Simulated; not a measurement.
# A field across eight layers of LiBr(001)

Eight layers of LiBr(001) in a weak electric field along the normal (PBE in the unnamed code), with the atoms held in place. The curve is the change of the local field over that of the applied one, averaged over planes and then over 2.8 Å along z; ticks mark the 8 atomic layers.

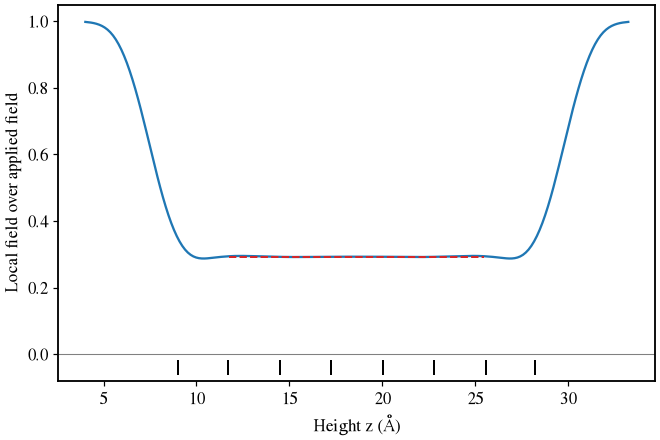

At the edges of the plot the field comes close to the applied one. In the middle it averages 0.29 of the applied field (dashed), whose inverse, about 3.4, is a rough figure for the permittivity of the interior across the layers, from the electrons alone since the atoms are held.

Values given without a source come from calculations.

Measured cost of this study's runs, whether or not they are used above (unnamed code, SCF, PBE, LiBr, 16 atoms, k-mesh 8×8×1, cutoff 420 eV): 2 runs, 8.3 to 8.5 s each, on 8 threads of Arm Neoverse V2, shared host.
